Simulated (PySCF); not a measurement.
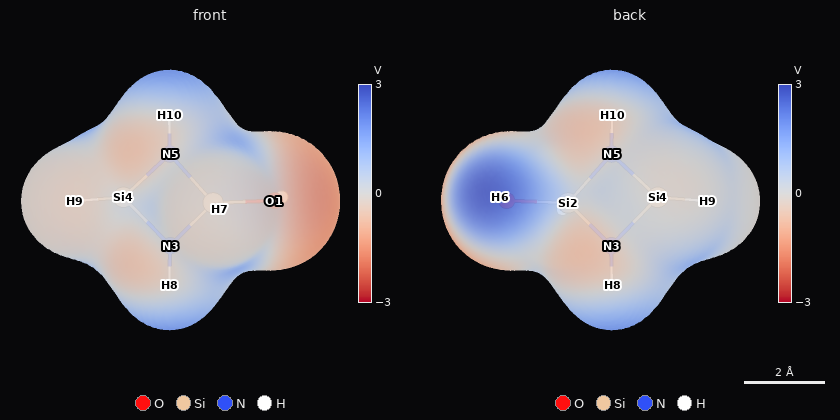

The picture shows: H₅N₂OSi₂ (SMILES O[SiH]1N[SiH]N1) (doublet). The electrostatic potential painted on the density surface at 0.002 e/bohr³, seen from the front and from behind; red is negative and blue positive.

Geometry: GFN2-xTB.

Theory: UKS B3LYP, pcH-1 on H N O Si, non-relativistic, mean-field spin-orbit, GIAO in PySCF 2.14.0, density-fitted response routines.

```yaml
atoms:
  - { symbol: O, position_ang: [2.0357, -0.7772, -0.3866] }
  - { symbol: Si, position_ang: [0.5752, -0.5483, 0.2776] }
  - { symbol: N, position_ang: [-0.8009, -0.5397, -0.7853] }
  - { symbol: Si, position_ang: [-1.3819, 1.0509, -0.3478] }
  - { symbol: N, position_ang: [0.0792, 1.0842, 0.6131] }
  - { symbol: H, position_ang: [2.2848, -0.2730, -1.1566] }
  - { symbol: H, position_ang: [0.5752, -1.4893, 1.3775] }
  - { symbol: H, position_ang: [-1.2088, -1.2699, -1.3386] }
  - { symbol: H, position_ang: [-2.5962, 0.9988, 0.4762] }
  - { symbol: H, position_ang: [0.4465, 1.7680, 1.2481] }
```

**Where is the surface potential most negative and most positive?**

The most negative region (about −1.5 V) lies over O1, the most positive (about +2.5 V) over H6. O1 is a likely acceptor of a hydrogen bond.

Time and hardware: the PySCF run behind this (10 atoms in its input) took 30 s on one thread of Arm Neoverse V2, with a peak memory of 0.74 GiB. The host was shared with other jobs.
